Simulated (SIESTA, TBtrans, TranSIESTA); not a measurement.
# Sb chain with two Si atoms in line (relaxed at zero bias, lead layers held): electron transport, part 3 of 4

Aim: how much does the transmission of Sb chain with two Si atoms in line (relaxed at zero bias, lead layers held) hang on the level of theory, and what does each level cost? The current runs along the third cell vector; the first and last atoms are layers of the leads.

SIESTA 5.4.2, TranSIESTA 5.4.2 and TBtrans 5.4.2; PBE, numerical atomic orbitals (DZP), PseudoDojo norm-conserving files converted to PSML; other levels are named step by step (the session's first sound run).

So far, transmission at the Fermi level: step 5 (T(E) at 0 V, case PBE, DZP) 1.45. Also open channels of the lead: step 5 3.00.

## (7) T(E) at 0 V, case basis TZP, energy shift 0.002 Ry

This step: PBE, numerical atomic orbitals (TZP), PseudoDojo norm-conserving files converted to PSML; open system by non-equilibrium Green functions (TBtrans 5.4.2).

Input file TBT.fdf:

```
TS.Voltage 0 eV
%block TBT.k
  1 0 0 0.0
  0 1 0 0.0
  0 0 1 0.0
%endblock TBT.k
%block TBT.Contour.line
  from -2.0125 eV to 2.0125 eV
  delta 0.025 eV
  method mid-rule
%endblock TBT.Contour.line
TBT.T.Bulk true
TBT.DOS.Gf true
TBT.T.Eig 3
TBT.Elecs.Eta 0.0001 eV
TBT.DOS.A true
TBT.Current.Orb true
%include DEV.fdf
```

Started as:

```bash
$ OMP_NUM_THREADS=1 mpirun -n 2 tbtrans TBT.fdf > long.tbt0.out
```

What it wrote:

```text
[set-up: chosen lines alone; mixer, timer, moment and ruler lines and repeats of a warning are left out throughout]
                           *  WELCOME TO TBtrans  *
reinit: Reading from file TBT.fdf
reinit: System Label: DEV
tbt: Number of transport k-points = 1
tbt: Electronic temperature (reference)             =  300.0000 K
tbt: No applied bias
tbt:           >> Electrodes <<
tbt: >> Left
tbt:   Chemical shift                               =    0.000000 eV
tbt:   Electronic temperature                       =  300.000000 K
[...]
Overlap          :  S(64,152)|@R=2 =   0.00
 Right principal cell is extending out with 64 elements:
    Atom 1 connects with atom 3
    Orbital 20 connects with orbital 64
    Hamiltonian value: |H(20,262)|@R=-2 =  0.210E-22 eV
    Overlap          :  S(20,262)|@R=-2 =   0.00
Region (6): [A]-device
  [ 4 -- 9 ]
  [ 1 -- 3 ]
  [ 4 -- 6 ]
  [ 10 -- 12 ]
  [ 7 -- 9 ]
Region (3): [TRI] device region
tbt: [memory] sum of electrode and sparse: 1.450 MB
tbt: Estimated file size of DEV.TBT.nc: 7.247 MB
[...]
Currents (ensure entire Fermi function window):
Left -> Right, V [V] / I [A]:  0.00000     V /  0.00000     A
Left -> Right, V [V] / P [W]:  0.00000     V /  0.00000     W
```

Wall time 3.6 s (2 MPI ranks of Arm Neoverse V2, shared host); peak memory 0.18 GiB.

One spin. The transmission by energy, zero at the Fermi level:

| energy (eV) | transmission |
| --- | --- |
| -2.000 | 0.714 |
| -1.800 | 0.695 |
| -1.600 | 0.697 |
| -1.400 | 2.30 |
| -1.325 | 2.64 |
| -1.200 | 2.31 |
| -1.000 | 2.28 |
| -0.800 | 2.59 |
| -0.600 | 2.18 |
| -0.400 | 1.66 |
| -0.200 | 1.44 |
| 0.000 | 1.44 |
| 0.200 | 1.63 |
| 0.400 | 2.04 |
| 0.600 | 2.51 |
| 0.700 | 2.59 |
| 0.800 | 2.53 |
| 1.000 | 2.17 |
| 1.200 | 1.89 |
| 1.400 | 1.76 |
| 1.600 | 1.72 |
| 1.800 | 1.65 |
| 2.000 | 0.981 |

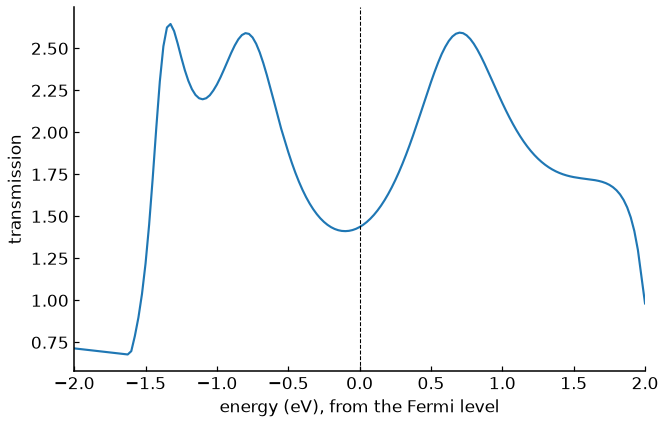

Transmission, plotted against energy.

The conductance is 1.44 G0, 0.99 % under that of the case PBE, DZP. The largest eigenchannels at the Fermi level pass 0.54, 0.45 and 0.45.

## (8) The junction at zero bias, case basis SZP

This step: PBE, numerical atomic orbitals (SZP), PseudoDojo norm-conserving files converted to PSML; open system by non-equilibrium Green functions (TranSIESTA 5.4.2).

Changed here: basis SZP. A smaller basis is cheaper as a rule and a larger one more complete; the conductance shows what that is worth. The electrode was run again at this level first.

Input file DEV.fdf:

```
SystemLabel DEV
NumberOfAtoms 12
NumberOfSpecies 2
%block ChemicalSpeciesLabel
  1 51 Sb
  2 14 Si
%endblock ChemicalSpeciesLabel
LatticeConstant 1.0 Ang
%block LatticeVectors
  9.000000 0.000000 0.000000
  0.000000 9.000000 0.000000
  0.000000 0.000000 31.873000
%endblock LatticeVectors
AtomicCoordinatesFormat Ang
%block AtomicCoordinatesAndAtomicSpecies
  4.500000 4.500000 1.375000 1
  4.500000 4.500000 4.125000 1
  4.500000 4.500000 6.875000 1
  4.500000 4.500000 9.509235 1
  4.500000 4.500000 12.447885 1
  4.500000 4.500000 14.819259 2
  4.500000 4.500000 17.053743 2
  4.500000 4.500000 19.425117 1
  4.500000 4.500000 22.363766 1
  4.500000 4.500000 24.998000 1
  4.500000 4.500000 27.748000 1
  4.500000 4.500000 30.498000 1
%endblock AtomicCoordinatesAndAtomicSpecies
XC.Functional GGA
XC.Authors PBE
PAO.BasisSize SZP
PAO.EnergyShift 0.01 Ry
PAO.SplitNorm 0.15
Mesh.Cutoff 250 Ry
ElectronicTemperature 300 K
Spin non-polarized
MaxSCFIterations 200
SCF.MustConverge true
SCF.DM.Tolerance 0.002
SCF.H.Tolerance 0.03 eV
TS.SCF.DM.Tolerance 0.0001
TS.SCF.H.Tolerance 2.205e-04 Ry
SCF.Mixer.Method Pulay
SCF.Mixer.Weight 0.1
SCF.Mixer.History 10
WriteMullikenPop 1
%block kgrid.MonkhorstPack
  1 0 0 0.0
  0 1 0 0.0
  0 0 5 0.0
%endblock kgrid.MonkhorstPack
%block TS.Elecs
  Left
  Right
%endblock TS.Elecs
%block TS.Elec.Left
  HS ELEC.TSHS
  DM-init bulk
  chemical-potential Left
  semi-inf-direction -A3
  electrode-position 1
  bulk true
  Eta 0.0001 eV
  Out-of-core true
  tbt.Out-of-core false
%endblock TS.Elec.Left
%block TS.Elec.Right
  HS ELEC.TSHS
  DM-init bulk
  chemical-potential Right
  semi-inf-direction +A3
  electrode-position end -1
  bulk true
  Eta 0.0001 eV
  Out-of-core true
  tbt.Out-of-core false
%endblock TS.Elec.Right
%block TS.ChemPots
  Left
  Right
%endblock TS.ChemPots
%block TS.ChemPot.Left
  mu V/2
  contour.eq
    begin
      C-Left
      T-Left
    end
%endblock TS.ChemPot.Left
%block TS.Contour.C-Left
  part circle
  from -50.0 eV + V/2 to -10 kT + V/2
  points 25
  method g-legendre
%endblock TS.Contour.C-Left
%block TS.Contour.T-Left
  part tail
  from prev to inf
  points 10
  method g-fermi
%endblock TS.Contour.T-Left
%block TS.ChemPot.Right
  mu -V/2
  contour.eq
    begin
      C-Right
      T-Right
    end
%endblock TS.ChemPot.Right
%block TS.Contour.C-Right
  part circle
  from -50.0 eV - V/2 to -10 kT - V/2
  points 25
  method g-legendre
%endblock TS.Contour.C-Right
%block TS.Contour.T-Right
  part tail
  from prev to inf
  points 10
  method g-fermi
%endblock TS.Contour.T-Right
TS.Elecs.Neglect.Principal true
TS.Contours.Eq.Pole 2.5 eV
%block TS.Contours.nEq
  neq
%endblock TS.Contours.nEq
%block TS.Contour.nEq.neq
  part line
  from -|V|/2 - 5 kT to |V|/2 + 5 kT
  delta 0.02 eV
  method mid-rule
%endblock TS.Contour.nEq.neq
SaveElectrostaticPotential true
DM.UseSaveDM true
SolutionMethod transiesta
TS.Voltage 0 eV
TS.SCF.dQ.Converge false
TS.Contours.nEq.Eta 0.005 eV
```

Started as:

```bash
$ OMP_NUM_THREADS=1 mpirun -n 2 siesta DEV.fdf > szp.scf0.out
```

What it wrote:

```text
[...]
initatomlists: Number of atoms, orbitals, and projectors:     12   158   216
siesta: k-grid: Number of k-points = 3
ts: Voltage                                         =    0.0000 Volts
Attempting to read DM, EDM from TSDE file... Failed...
Attempting to read DM from file... Failed...
InitMesh: MESH = 90 x 90 x 320 = 2592000
[...]
iscf     Eharris(eV)        E_KS(eV)     FreeEng(eV)     dDmax    Ef(eV) dHmax(eV)
[...]
ts-scf:   10   -30466.974662   -30467.237287   -30467.237287  0.004034 -4.522431  0.032203
[...]
ts-q:    66.966    44.126     1.012    44.126     1.012  0.117E+00
ts-scf:   13   -30467.295879   -30467.291011   -30467.291011  0.000078 -4.522431  0.002062
[...]
SCF Convergence by DM+H criterion
max |DM_out - DM_in|         :     0.0000781789
max |H_out - H_in|      (eV) :     0.0020624518
     Q(TS) - Q(dev)          :     0.1167367461
SCF cycle converged after 13 iterations
Total charge                  [Q]  :    158.11674
Excess charge                [dQ]  :  1.16737E-01
siesta:         Total =  -24949.528306
siesta:         Fermi =      -4.522431
dhscf: Vacuum level (max, mean) =    0.349080    0.155109 eV
Job completed
```

Run time: 26 s. Hardware: 2 MPI ranks; peak memory 0.7 GiB.

The open region is not held to a fixed charge; it ends 0.12 electron over neutrality, which is much: levels can be shifted. The largest force on an atom between the electrode layers and over 3 Å from them is 0.97 eV/Å.

## (9) T(E) at 0 V, case basis SZP

This step: PBE, numerical atomic orbitals (SZP), PseudoDojo norm-conserving files converted to PSML; open system by non-equilibrium Green functions (TBtrans 5.4.2).

TBT.fdf is that of step 7.

Started as:

```bash
$ OMP_NUM_THREADS=1 mpirun -n 2 tbtrans TBT.fdf > szp.tbt0.out
```

What it wrote:

```text
[set-up: chosen lines alone; mixer, timer, moment and ruler lines and repeats of a warning are left out throughout]
                           *  WELCOME TO TBtrans  *
reinit: Reading from file TBT.fdf
reinit: System Label: DEV
tbt: Number of transport k-points = 1
tbt: Electronic temperature (reference)             =  300.0000 K
tbt: No applied bias
tbt:           >> Electrodes <<
tbt: >> Left
tbt:   Chemical shift                               =    0.000000 eV
tbt:   Electronic temperature                       =  300.000000 K
[...]
tbt:   Chemical shift                               =    0.000000 eV
tbt:   Electronic temperature                       =  300.000000 K
tbt:   Electrode self-energy imaginary Eta          =  0.1000E-03 eV
ts:              >> TBtrans contour <<
 Left principal cell is perfect!
 Right principal cell is perfect!
Region (6): [A]-device
  [ 4 -- 9 ]
  [ 1 -- 3 ]
  [ 4 -- 5 ]
  [ 10 -- 12 ]
  [ 8 -- 9 ]
Region (3): [TRI] device region
tbt: [memory] sum of electrode and sparse: 491.438 kB
tbt: Estimated file size of DEV.TBT.nc: 2.518 MB
[...]
Currents (ensure entire Fermi function window):
Left -> Right, V [V] / I [A]:  0.00000     V /  0.00000     A
Left -> Right, V [V] / P [W]:  0.00000     V /  0.00000     W
```

The job ended after 1.5 s (2 MPI ranks; peak memory 0.19 GiB).

One spin. Table of transmission by energy, zero at the Fermi level:

| energy (eV) | transmission |
| --- | --- |
| -2.000 | 0.748 |
| -1.800 | 0.735 |
| -1.600 | 0.769 |
| -1.400 | 2.56 |
| -1.350 | 2.70 |
| -1.200 | 2.28 |
| -1.000 | 2.35 |
| -0.800 | 2.66 |
| -0.600 | 2.20 |
| -0.400 | 1.69 |
| -0.200 | 1.49 |
| 0.000 | 1.50 |
| 0.200 | 1.71 |
| 0.400 | 2.14 |
| 0.600 | 2.60 |
| 0.675 | 2.67 |
| 0.800 | 2.57 |
| 1.000 | 2.19 |
| 1.200 | 1.89 |
| 1.400 | 1.75 |
| 1.600 | 1.70 |
| 1.800 | 1.62 |
| 2.000 | 0.969 |

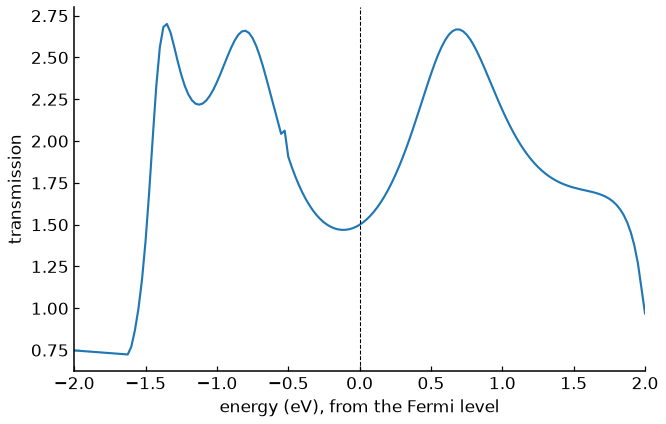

Transmission, plotted against energy.

The conductance is 1.50 G0, 3.4 % over that of the case PBE, DZP. The largest eigenchannels at the Fermi level pass 0.62, 0.44 and 0.44.

## (10) The junction at zero bias, case functional LDA

This step: LDA, numerical atomic orbitals (DZP), PseudoDojo norm-conserving files converted to PSML; open system by non-equilibrium Green functions (TranSIESTA 5.4.2).

Changed here: functional LDA. The functional moves the levels of the channel against the Fermi level. The electrode was run again at this level first.

DEV.fdf: that of step 8 with these lines changed.

```diff
@@ -28,5 +28,5 @@
 %endblock AtomicCoordinatesAndAtomicSpecies
-XC.Functional GGA
-XC.Authors PBE
-PAO.BasisSize SZP
+XC.Functional LDA
+XC.Authors PW92
+PAO.BasisSize DZP
 PAO.EnergyShift 0.01 Ry
```

Started as:

```bash
$ OMP_NUM_THREADS=1 mpirun -n 2 siesta DEV.fdf > lda.scf0.out
```

What it wrote:

```text
[...]
initatomlists: Number of atoms, orbitals, and projectors:     12   206   216
siesta: k-grid: Number of k-points = 3
ts: Voltage                                         =    0.0000 Volts
Attempting to read DM, EDM from TSDE file... Failed...
Attempting to read DM from file... Failed...
InitMesh: MESH = 90 x 90 x 320 = 2592000
[...]
iscf     Eharris(eV)        E_KS(eV)     FreeEng(eV)     dDmax    Ef(eV) dHmax(eV)
[...]
ts-scf:   12   -30393.067875   -30393.077588   -30393.077588  0.000420 -4.543401  0.005507
[...]
ts-q:    66.888    44.013     1.097    44.013     1.097  0.935E-01
ts-scf:   15   -30393.088126   -30393.089724   -30393.089724  0.000044 -4.543401  0.000015
[...]
SCF Convergence by DM+H criterion
max |DM_out - DM_in|         :     0.0000438000
max |H_out - H_in|      (eV) :     0.0000145814
     Q(TS) - Q(dev)          :     0.0935398909
SCF cycle converged after 15 iterations
Total charge                  [Q]  :    158.09354
Excess charge                [dQ]  :  9.35399E-02
siesta:         Total =  -24890.599930
siesta:         Fermi =      -4.543401
dhscf: Vacuum level (max, mean) =    0.144087    0.069966 eV
Job completed
```

Run time: 20 s. Hardware: 2 MPI ranks; peak memory 0.74 GiB.

The open region is not held to a fixed charge; it ends 0.093 electron over neutrality, which can shift levels.

## (11) Transmission at zero bias, case functional LDA

This step: LDA, numerical atomic orbitals (DZP), PseudoDojo norm-conserving files converted to PSML; open system by non-equilibrium Green functions (TBtrans 5.4.2).

TBT.fdf is that of step 9.

Started as:

```bash
$ OMP_NUM_THREADS=1 mpirun -n 2 tbtrans TBT.fdf > lda.tbt0.out
```

What it wrote:

```text
[set-up: chosen lines alone; mixer, timer, moment and ruler lines and repeats of a warning are left out throughout]
                           *  WELCOME TO TBtrans  *
reinit: Reading from file TBT.fdf
reinit: System Label: DEV
tbt: Number of transport k-points = 1
tbt: Electronic temperature (reference)             =  300.0000 K
tbt: No applied bias
tbt:           >> Electrodes <<
tbt: >> Left
tbt:   Chemical shift                               =    0.000000 eV
tbt:   Electronic temperature                       =  300.000000 K
[...]
tbt:   Chemical shift                               =    0.000000 eV
tbt:   Electronic temperature                       =  300.000000 K
tbt:   Electrode self-energy imaginary Eta          =  0.1000E-03 eV
ts:              >> TBtrans contour <<
 Left principal cell is perfect!
 Right principal cell is perfect!
Region (6): [A]-device
  [ 4 -- 9 ]
  [ 1 -- 3 ]
  [ 4 -- 5 ]
  [ 10 -- 12 ]
  [ 8 -- 9 ]
Region (3): [TRI] device region
tbt: [memory] sum of electrode and sparse: 833.938 kB
tbt: Estimated file size of DEV.TBT.nc: 4.323 MB
[...]
Currents (ensure entire Fermi function window):
Left -> Right, V [V] / I [A]:  0.00000     V /  0.00000     A
Left -> Right, V [V] / P [W]:  0.00000     V /  0.00000     W
```

The job ended after 2.3 s (2 MPI ranks; peak memory 0.19 GiB).

One spin. The transmission by energy, zero at the Fermi level:

| energy (eV) | transmission |
| --- | --- |
| -2.0000 | 0.711 |
| -1.7500 | 0.690 |
| -1.5000 | 1.12 |
| -1.3250 | 2.65 |
| -1.2500 | 2.50 |
| -1.0000 | 2.31 |
| -0.8000 | 2.60 |
| -0.7500 | 2.58 |
| -0.5000 | 1.94 |
| -0.2500 | 1.51 |
| 0.0000 | 1.47 |
| 0.2500 | 1.75 |
| 0.5000 | 2.33 |
| 0.7000 | 2.63 |
| 0.7500 | 2.61 |
| 1.0000 | 2.19 |
| 1.2500 | 1.84 |
| 1.5000 | 1.72 |
| 1.7500 | 1.65 |
| 2.0000 | 0.988 |

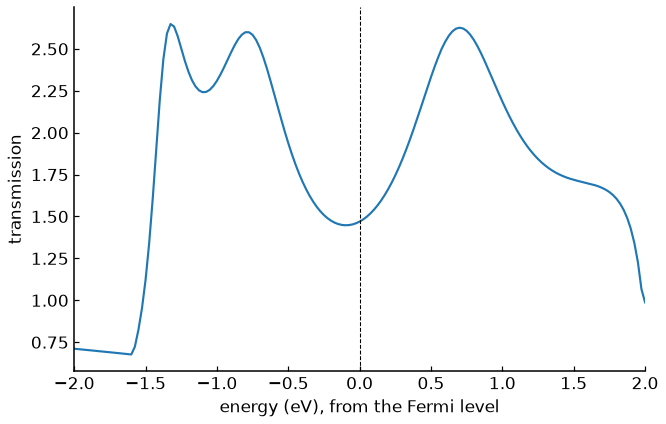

Transmission against energy.

The conductance is 1.47 G0, 1.3 % over that of the case PBE, DZP. The largest eigenchannels at the Fermi level pass 0.57, 0.45 and 0.45.

## (12) Self-consistent junction, 0 V, case basis DZ

This step: PBE, numerical atomic orbitals (DZ), PseudoDojo norm-conserving files converted to PSML; open system by non-equilibrium Green functions (TranSIESTA 5.4.2).

Changed here: basis DZ. A smaller basis is cheaper as a rule and a larger one more complete; the conductance shows what that is worth. The electrode was run again at this level first.

DEV.fdf: that of step 10 with these lines changed.

```diff
@@ -28,5 +28,5 @@
 %endblock AtomicCoordinatesAndAtomicSpecies
-XC.Functional LDA
-XC.Authors PW92
-PAO.BasisSize DZP
+XC.Functional GGA
+XC.Authors PBE
+PAO.BasisSize DZ
 PAO.EnergyShift 0.01 Ry
```

Started as:

```bash
$ OMP_NUM_THREADS=1 mpirun -n 2 siesta DEV.fdf > dz.scf0.out
```

What it wrote:

```text
[...]
initatomlists: Number of atoms, orbitals, and projectors:     12   146   216
siesta: k-grid: Number of k-points = 3
ts: Voltage                                         =    0.0000 Volts
Attempting to read DM, EDM from TSDE file... Failed...
Attempting to read DM from file... Failed...
InitMesh: MESH = 90 x 90 x 320 = 2592000
[...]
iscf     Eharris(eV)        E_KS(eV)     FreeEng(eV)     dDmax    Ef(eV) dHmax(eV)
[...]
ts-scf:   12   -30538.061190   -30538.090548   -30538.090548  0.001534 -4.098828  0.004196
[...]
ts-q:    67.112    44.403     0.798    44.403     0.798  0.112E+00
ts-scf:   15   -30538.099384   -30538.099453   -30538.099453  0.000007 -4.098828  0.000079
[...]
SCF Convergence by DM+H criterion
max |DM_out - DM_in|         :     0.0000070092
max |H_out - H_in|      (eV) :     0.0000788963
     Q(TS) - Q(dev)          :     0.1116532270
SCF cycle converged after 15 iterations
Total charge                  [Q]  :    158.11165
Excess charge                [dQ]  :  1.11653E-01
siesta:         Total =  -24943.568064
siesta:         Fermi =      -4.098828
dhscf: Vacuum level (max, mean) =    0.230613    0.125367 eV
Job completed
```

It took 24 s on 2 MPI ranks; peak memory 0.68 GiB.

The open region is not held to a fixed charge; it ends 0.11 electron over neutrality, which is much: levels can be shifted.

(Part 3 of 4 ends here.)

[Logs are printed without paths, hosts, clocks, repeated set-up lines and the standing remarks that a program may print on its own settings, such as how far it seeks lower states.]

[Hosts, paths, dates, database ids (printed as entryN), source tags and the programs' standing remarks are cut or masked in the printed files.]

[The hand estimate by Mott's formula is printed only where it lies within 25 % of the full integral.]
